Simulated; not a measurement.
# GdMg3: single-point calculation

GdMg3 (Fm-3m, 4 atoms in the cell), computed with DFT LDA+U, scalar-relativistic, plane waves, PAW, Ueff = 5 eV on Gd f, spin-polarised.

Figures and captions count atoms from 1; the log counts them from 0 in places.

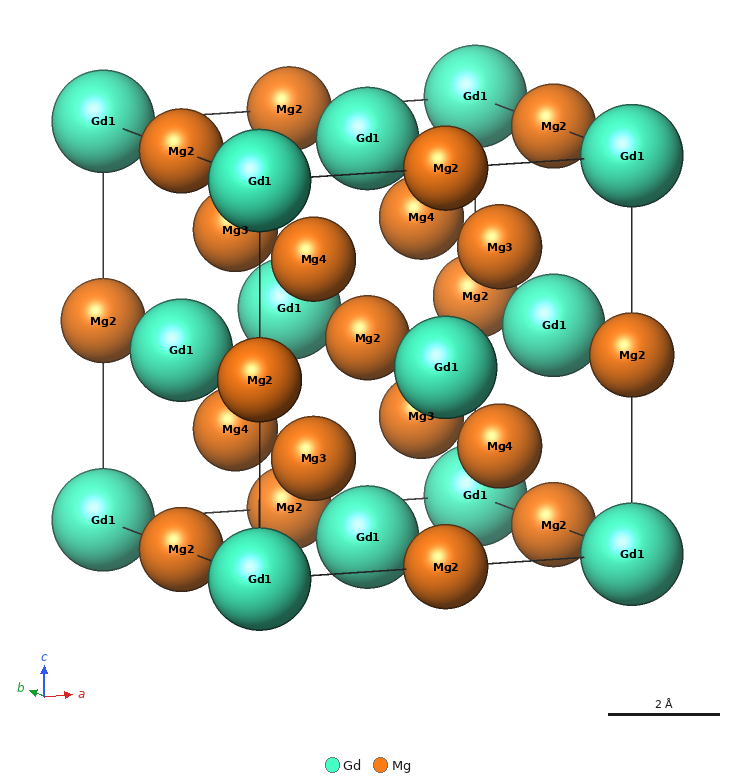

The structure (spheres-only view of the cell 4 times as large as that of the calculation, set on its symmetry axes, seen slightly off an axis; atoms are numbered from 1 in the order of the input). An atom can appear more than once, as a periodic image.

**Input file**
```yaml
crystal:
  lattice:
    - [0.0, 3.6549990924, 3.6549990924]
    - [3.6549990924, 0.0, 3.6549990924]
    - [3.6549990924, 3.6549990924, 0.0]
  atoms:
    - { symbol: Gd, position: [0.0, 0.0, 0.0], spin: 7.0 }
    - { symbol: Mg, position: [0.5, 0.5, 0.5] }
    - { symbol: Mg, position: [0.25, 0.25, 0.25] }
    - { symbol: Mg, position: [0.75, 0.75, 0.75] }
basis:
  ecutwfc: 420
  ecutrho_ratio: 4
kpoints:
  mp_grid: { grid: [8, 8, 8] }
hamiltonian:
  xc: lda
  hubbard: { sites: [{ species: Gd, l: f, u_eff: 5.0 }] }
scf:
  occupations: { method: gaussian, width: 0.05 }
  lower_state_search: "off"
output:
  forces: true
  stress: true
  eigenvalues: true
  populations: true
  hubbard: { sites: [{ species: Gd, l: f }] }
magnetization:
  spin_polarized: true
checkpoint:
  read: start.run
  write: ck
  compress: false
  write_wavefunctions: false
  write_every: 100000
```

Machine: 4 threads of Arm Neoverse V1, 24 GiB of memory available, shared host.

Launched with:
```bash
dft run input.yaml --threads 4 --pin off --max-ram 9216MiB --backend cpu --events-out ev --progress --plain --runs-dir out
```

**What the program printed**
```
Gd: projections on atomic orbitals take those of the free atom [Kr 4d10] 4f7 5s2 5p6 5d1 6s2, of charge +0.00 (hamiltonian.pseudopotentials.projection_atoms); the dataset's partial waves leave at most 2.5e-4 of an orbital's norm unspanned inside its sphere
Mg: projections on atomic orbitals take those of the free atom [He] 2s2 2p6 3s2, of charge +0.00 (hamiltonian.pseudopotentials.projection_atoms); the dataset's partial waves leave at most 2.0e-8 of an orbital's norm unspanned inside its sphere
Engine: dft, aarch64-unknown-linux-gnu
Pseudopotentials: kind: paw
Pseudopotential: Gd, paw, valence charge 18, recommended cutoff 420 eV (normal), Gd.paw
Pseudopotential: Mg, paw, valence charge 10, recommended cutoff 420 eV (normal), Mg.paw
Functional definition: SPW92
  exchange = slater_x
  correlation = pw_c
Crystal: 4 atoms, lattice volume = 97.654 Å³
Basis set: ecut = 420 eV, 1917 PW (Γ)
Bands: 33, of which v1, the nominal top of the filled ones, is band 24 counted from 1 (23 counted from 0)
Symmetry: 48 space group operations
Space group: Fm-3m (ITA 225), of the structure as read, at distance tolerance 4.6e-5 Å
Magnetic group: BNS 225.116 (UNI 1618), of the structure as read, at distance tolerance 4.6e-5 Å
k-points: 29 of 512
Non-local potential: Gd, projectors of the file, l = 0: 3, l = 1: 2, l = 2: 2, l = 3: 3
Non-local potential: Mg, projectors of the file, l = 0: 3, l = 1: 2, l = 2: 1
PAW form: soft (Blöchl's): semilocal exchange-correlation on the pseudo side does not see the compensation charge
PAW frozen core: Gd, regenerated for the run's functional, and the local potential with it (the file was generated under x = pbe(κ = 0.804, μ = 0.2195149727645171), c = pbe(β = 0.06672455060314922))
PAW frozen core: Mg, regenerated for the run's functional, and the local potential with it (the file was generated under x = pbe(κ = 0.804, μ = 0.2195149727645171), c = pbe(β = 0.06672455060314922))
PAW one-centre angular grid: Gd, 590 points (default); XC on 64 Gauss nodes
PAW one-centre angular grid: Mg, 110 points (default); XC on 64 Gauss nodes
Initial density: read from a saved state, or passed on in memory by an earlier SCF of this step, an earlier step, the calling program or the single point that the run made first
Stability of the state it starts from, as read at its close in the collinear treatment: not read negative (Ritz values of 1 − χ₀K, real part plus size of imaginary part, from 0.93 to 1.0, by its mixing steps under the symmetry group of the SCF that read it); its run was given moments
Starting moments: Σ|m| = 7 μB on 1 of 4 sites; this step starts from the density that it was given
Initial wavefunctions: pseudopotential atomic-orbital guess
Functional: x = slater, c = lda
iter 1 solved again at ethr=1.75e-6 eV; its pass at ethr=3.10e-3 eV (dr2=8.38e-4 eV) is discarded
SCF iter   1: F=—  HF=-14831.834190 eV  |F-HF|=—  |Δ(HF+E_count)|=         —  Δρ=9.04e-4 (↑5.96e-4 ↓9.04e-4)  dr2=8.65e-4  dr2_m=3.95e-4  M=7.410 μB ∫|m|=7.460 μB  β_m=0.30  ethr=1.75e-6  ⟨swp⟩=3.0  Hψ=11397  notcnv=0
preconditioner: auto → Kerker (q_TF=auto, 2.424 Å⁻¹)  [metal: Δε(μ)=0.019 eV  Ē_g=6.759 eV  σ=0.050 eV  W_gap=0.21  n_scr=14 (ndim 8)  ℏωp=15.0 eV  f_vac=0.000  D(μ)=3.80/eV (n_scr^D=26)]
spin=Collinear: Kerker preconditioning applied to the charge; magnetization (m = ρ↑ − ρ↓) channel mixes plain (no charge-response kernel on spin).
SCF iter   2: F=—  HF=-14831.834508 eV  |F-HF|=—  |Δ(HF+E_count)|=   3.18e-4  Δρ=6.96e-4 (↑4.66e-4 ↓6.96e-4)  dr2=5.74e-4  dr2_m=2.31e-4  M=7.419 μB ∫|m|=7.464 μB  β_m=0.65  ethr=1.75e-6  ⟨swp⟩=1.0  Hψ=1914  notcnv=0
SCF iter   3: F=—  HF=-14831.834971 eV  |F-HF|=—  |Δ(HF+E_count)|=   4.63e-4  Δρ=1.06e-4 (↑1.06e-4 ↓7.11e-5)  dr2=3.54e-5  dr2_m=3.33e-6  M=7.449 μB ∫|m|=7.483 μB  β_m=0.60  ethr=1.20e-6  ⟨swp⟩=2.0  Hψ=2445  notcnv=0
SCF iter   4: F=—  HF=-14831.834965 eV  |F-HF|=—  |Δ(HF+E_count)|=   5.96e-6  Δρ=5.69e-5 (↑5.69e-5 ↓4.90e-5)  dr2=5.12e-6  dr2_m=1.86e-6  M=7.453 μB ∫|m|=7.486 μB  β_m=0.80  ethr=7.37e-8  ⟨swp⟩=2.0  Hψ=2945  notcnv=0
SCF iter   5: F=—  HF=-14831.834969 eV  |F-HF|=—  |Δ(HF+E_count)|=   3.97e-6  Δρ=8.00e-6 (↑8.00e-6 ↓7.82e-6)  dr2=9.75e-8  dr2_m=3.65e-8  M=7.455 μB ∫|m|=7.488 μB  β_m=0.82  ethr=2.08e-10  ⟨swp⟩=5.4  Hψ=9465  notcnv=0
SCF iter   6: F=-14831.834969 eV  HF=-14831.834969 eV  |F-HF|=1.25e-9  |Δ(HF+E_count)|=   6.37e-8  Δρ=2.83e-6 (↑2.54e-6 ↓2.83e-6)  dr2=1.35e-8  dr2_m=3.89e-9  M=7.456 μB ∫|m|=7.489 μB  ethr=2.03e-10  ⟨swp⟩=4.7  Hψ=6904  notcnv=0
SCF 1 converged in 6 iterations: F = -14831.834969 eV  dr2 = 1.35e-8
  greatest PAW one-centre occupation: 1.000 electrons in one spin orbital (limit 2), on the Mg atom at site 3 (counted from 0), in its partial waves of l = 1
```

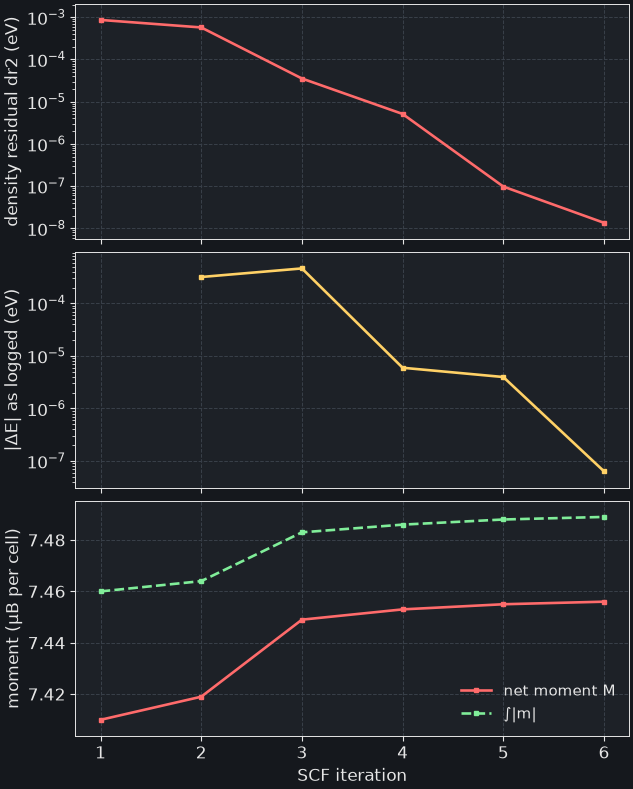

Convergence of the self-consistent field: density residual dr2, size of the energy change and magnetic moment against the SCF iteration. The residual falls at every step. The net moment stays at 7.5 μB per cell.

```
SCF converged after 6 iterations
Magnetization: 7.4557 μB (27.7279 up, 20.2721 down)
Absolute magnetization: 7.4892 μB (∫|ρ↑−ρ↓|, with the PAW one-centre terms)
Spin contamination: 0.0169 ħ² per cell (⟨S²⟩ above its minimum at these occupations)
Per-site moments (μB) at R_I (Å): [(7.199816327824624, 1.3056953517413303), (-0.012529359538361757, 1.30569535174133), (0.02433382264708623, 1.3056953517413303), (0.024333822647087004, 1.30569535174133)]
Free energy (F): -14831.834969 eV
Harris-Foulkes:  -14831.834969 eV  (|F-HF|=1.25e-9)
Internal energy: -14831.830807 eV  (E = F + TS)
E sigma→0 (E₀):  -14831.832888 eV
Entropy (-TS):   -0.004163 eV (-1.041 meV/atom)
Fermi energy:    7.837451 eV
--- Per-component energies (eV) ---
  E_band       = -1129.096116
  E_kinetic    = 631.469431
  E_local      = -6968.373741  (includes V_loc(G=0)·N_el)
  E_nonlocal   = 581.570258
  E_hartree    = 2599.593816
  E_xc         = -316.896769
  E_vxc        = -363.711328  (∫ρ·V_xc dr)
  E_hubbard    = 0.034249  (on-site DFT+U / exact-exchange correction)
  E_vhub       = -17.456629  (the Hubbard potential's part of the band-sum identity)
  E_paw        = -7057.440565  (= ΣΔE_a)
  E_vpaw       = -191.783434  (= ΣTr[D̂ρ^β])
  E_aug_tail   = 0.000002  (compensation charges beyond the density's cutoff)
  E_ewald      = -4303.517958
  E_core_change = 1.730471  (= ΣΔE_core)
  E_smearing   = -0.004163  (= −TS)
  E_closure    = 0.000000  (closes the sum)
  Σ components = -14831.834969   (vs F -14831.834969, Δ=0.00e0)
--- Forces (eV/Å), atoms counted from 1 ---
  atom   1  Gd    -0.00000000     0.00000000     0.00000000
  atom   2  Mg     0.00000000    -0.00000000    -0.00000000
  atom   3  Mg    -0.00000000    -0.00000000    -0.00000000
  atom   4  Mg    -0.00000000     0.00000000     0.00000000
  max |Σ_I F_I| component: 4.63e-18 eV/Å
--- Stress (GPa, compression-positive) ---
       -2.324761       0.000000       0.000000
       -0.000000      -2.324761       0.000000
        0.000000       0.000000      -2.324761
  P = ⅓ Tr σ = -2.3248 GPa (-23.248 kbar)
--- Band table (eV; the first three rows and the last of 58) ---
  k-point 0 ↑: bands = ["-67.1078", "-66.9961", "-66.9959", "-37.7923", "-34.5324", "-34.5324", "-34.5324", "-34.4260", "-34.4260", "-34.4260", "-34.4227", "-34.4227", "-34.4227", "-15.1728", "-15.1728", "-15.1728", "-0.1045", "-0.0920", "-0.0920", "-0.0920", "-0.0816", "-0.0816", "-0.0816", "1.5141", "6.9795", "6.9795", "6.9795", "8.4391", "8.4391", "9.9779", "9.9779", "9.9779", "10.3035"]
  k-point 1 ↑: bands = ["-67.1078", "-66.9961", "-66.9959", "-37.7923", "-34.5324", "-34.5324", "-34.5324", "-34.4259", "-34.4259", "-34.4258", "-34.4229", "-34.4228", "-34.4228", "-15.1754", "-15.1732", "-15.1732", "-0.1037", "-0.0919", "-0.0910", "-0.0910", "-0.0830", "-0.0830", "-0.0815", "1.6670", "6.6025", "7.0301", "7.0301", "8.2284", "8.2284", "9.5233", "10.3866", "10.3866", "10.7486"]
  k-point 2 ↑: bands = ["-67.1078", "-66.9960", "-66.9959", "-37.7922", "-34.5325", "-34.5325", "-34.5323", "-34.4255", "-34.4255", "-34.4253", "-34.4233", "-34.4231", "-34.4231", "-15.1815", "-15.1741", "-15.1741", "-0.1018", "-0.0918", "-0.0892", "-0.0892", "-0.0860", "-0.0860", "-0.0814", "2.1139", "5.7611", "7.0435", "7.0435", "8.1461", "8.1461", "8.9104", "10.6852", "10.8582", "10.8582"]
  k-point 28 ↓: bands = ["-67.1117", "-66.9928", "-66.9928", "-34.7835", "-34.5370", "-34.5369", "-34.5369", "-34.4222", "-34.4199", "-34.4199", "-34.4184", "-34.4184", "-34.4173", "-12.9219", "-12.9219", "-12.9138", "4.7524", "5.1600", "5.1600", "5.8451", "8.8768", "8.8768", "9.3970", "9.9502", "9.9674", "9.9709", "9.9709", "9.9972", "9.9973", "10.0240", "10.0240", "10.9132", "12.8787"]
Occupation matrices written to [file]
--- Löwdin populations: 4 sites ---
  site symbol       q [e]    m [muB]
     0     Gd     19.5059     7.5039
     1     Mg      9.0753    -0.0304
     2     Mg      9.1312    -0.0188
     3     Mg      9.1312    -0.0188
  spilling = 0.024091 (of n_electrons = 48.000000)
--- Occupation matrices: 1 shell (run DFT+U table (all-electron-ortho-atomic); ε = 7.19e-4) ---
  Gd0 f_4F: site group Oh (m-3m)
  Gd0 f_4F up     Tr n = 6.9982  λ = 1.000 1.000 1.000 1.000 1.000 1.000 1.000  [7× z3 0.14 (T1u 0.43) T1u(0.43)]
  Gd0 f_4F dn     Tr n = 0.0119  λ = 0.001 0.001 0.001 0.001 0.003 0.003 0.003  [4× z3 0.25 (T1u 0.75) T1u(0.75) | 3× z(x2-y2) 0.33 (T2u 1.00) T2u(1.00)]
  Tr n, λ and their labels are of the run-group-symmetrised matrices; stabiliser: 48 of 96 elements of G0×{1,Θ} (closed), max defect 4.0e-15 at τ = 1.5e-4
```

**File populations.tsv**
```
# site	symbol	l	j	q_up	q_dn
# orbitals = lowdin
# n_electrons = 48.000000
# spilling = 0.024091
# projection_atom_Gd: [Kr 4d10] 4f7 5s2 5p6 5d1 6s2
# projection_atom_Mg: [He] 2s2 2p6 3s2
0	Gd	0_5S	-	0.994901	0.995980
0	Gd	0_6S	-	0.585612	0.521289
0	Gd	1_5P	-	2.997228	2.993641
0	Gd	2_5D	-	1.928698	1.477501
0	Gd	3_4F	-	6.998446	0.012611
1	Mg	0_2S	-	0.998752	0.998712
1	Mg	0_3S	-	0.523757	0.554171
1	Mg	1_2P	-	2.999958	2.999951
2	Mg	0_2S	-	0.997518	0.997329
2	Mg	0_3S	-	0.558822	0.577856
2	Mg	1_2P	-	2.999857	2.999826
3	Mg	0_2S	-	0.997518	0.997329
3	Mg	0_3S	-	0.558822	0.577856
3	Mg	1_2P	-	2.999857	2.999826
```

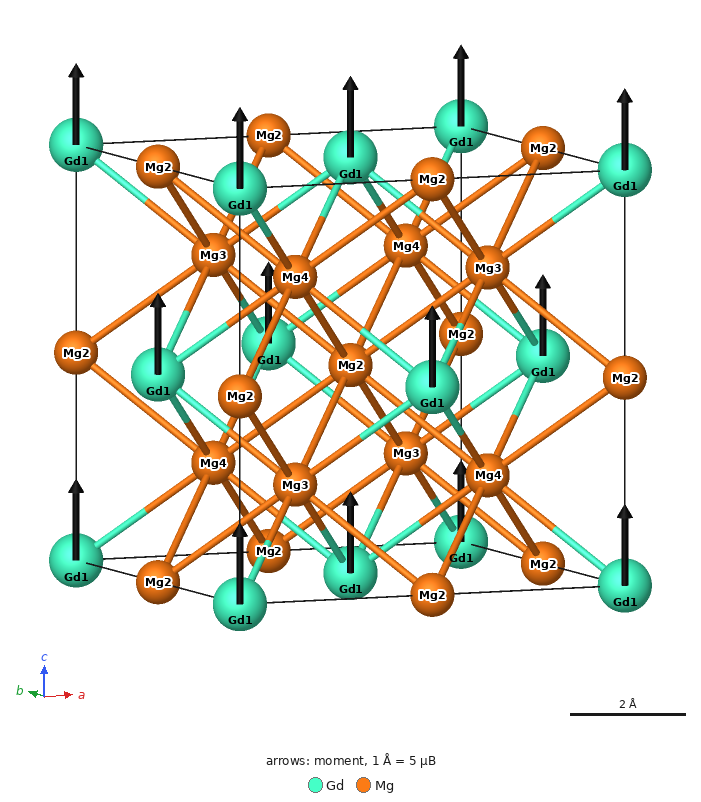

Magnetic moments of the sites as black arrows (ball-and-stick view of the cell 4 times as large as that of the calculation, set on its symmetry axes, seen slightly off an axis; atoms are numbered from 1 in the order of the input); small moments hardly show. The run is collinear, so the axis drawn is arbitrary. Site moments: Gd1 (7.20 μB). They are counted near the atoms and needn't add up to the moment of the cell.

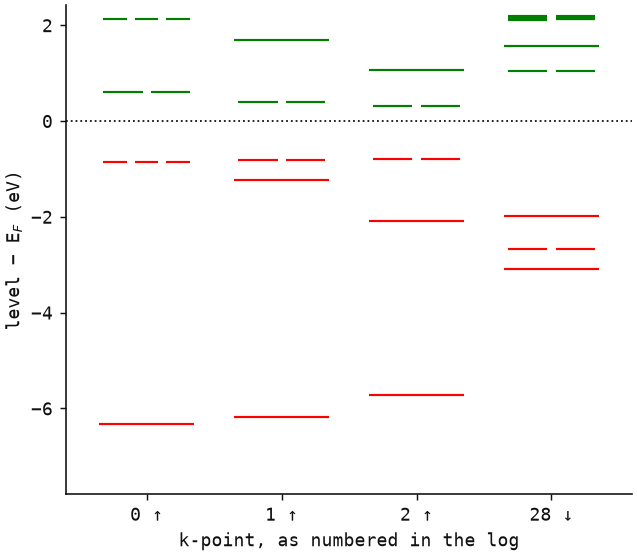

Kohn–Sham levels near the Fermi level (dotted) at the few k-points that the log prints; levels within 0.02 eV of each other stand side by side. The system is metallic on the full mesh.

**Summary**

```tsv
quantity	value
outcome	converged
space group (tolerance 0.01 Å)	Fm-3m (225)
electrons treated	48
free energy	−14831.8350 eV
Fermi energy	7.837 eV
gap on the k-point mesh	none (metallic)
net moment of the cell	7.46 μB
integrated absolute moment	7.49 μB
pressure	−2.32 GPa
largest force (length of the vector)	under 0.001 eV/Å
wall time	3.7 s (CPU time 13 s)
peak memory	0.54 GiB
```

**Notes**

DFT+U on an f shell has many self-consistent states, and spin–orbit coupling is left out here.
